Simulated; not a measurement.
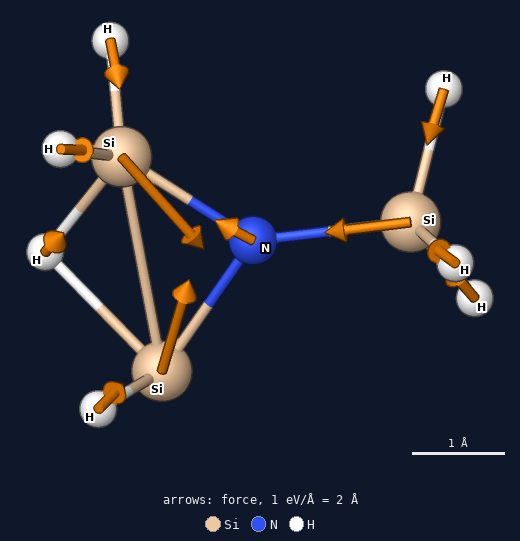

Starting geometry of Si$_{3}$NH$_{7}$ with the computed forces as orange arrows. Style: ball-and-stick. Shown face on.

The start comes from PBE-D4/def2-SVP.

These are results of an electronic-structure code, RKS PBE0-D4/def2-TZVP, not measurements.

Input file:
```yaml
crystal:
  periodic: [false, false, false]
  atoms:
    - {symbol: Si, position_ang: [-0.770261, 1.660659, -0.344352]}
    - {symbol: N, position_ang: [-0.049831, 0.078233, -0.219610]}
    - {symbol: Si, position_ang: [0.168727, -1.150526, 0.955803]}
    - {symbol: Si, position_ang: [0.739535, -1.012141, -1.509582]}
    - {symbol: H, position_ang: [-1.308899, 1.831045, -1.740360]}
    - {symbol: H, position_ang: [-1.885064, 1.793091, 0.659818]}
    - {symbol: H, position_ang: [0.218044, 2.771469, -0.091297]}
    - {symbol: H, position_ang: [-1.062896, -1.730224, 1.584470]}
    - {symbol: H, position_ang: [1.333102, -1.094400, 1.897135]}
    - {symbol: H, position_ang: [2.202477, -0.947873, -0.968347]}
    - {symbol: H, position_ang: [0.480367, -2.256232, -0.203180]}
basis:
  gaussian: {orbitals: def2-TZVP}
hamiltonian: {xc: pbe0, dispersion: d4}
relax: {f_tol: 0.005, max_steps: 150}
```

Command:
```bash
dft run in.yaml --threads 4 --pin off --events-out ev --progress --plain --max-ram 10444MiB
```

Question: Is this structure relaxed? If not, where do the atoms go?

Answer: It isn't relaxed: the largest force vector, on Si3, is 0.74 eV/Å. The final displacements follow the starting forces only in part (cosine between the two patterns 0.33). H8 moves most after the best rigid fit: 0.20 Å. By element the largest moves are H 0.20 Å, N 0.16 Å, Si 0.06 Å. Among the contacts that change: N2–Si4 1.864 → 1.819 Å, Si3–H11 1.632 → 1.590 Å, Si4–H11 1.823 → 1.861 Å, Si3–Si4 2.534 → 2.497 Å. Bond angles that change, for instance: Si1–N2–Si3 138.8° → 135.5°, Si4–Si3–H11 45.8° → 48.1°, N2–Si3–H11 91.3° → 93.6°. The energy falls by 1.75 kcal/mol in 11 accepted moves (12 points after the start). The largest force component goes from 0.67 to 0.0038 eV/Å. The line search rejected the trial step at point 11 of the run, counted from 0. Cost: 46 s on 4 threads of Arm Neoverse V1 (shared host).
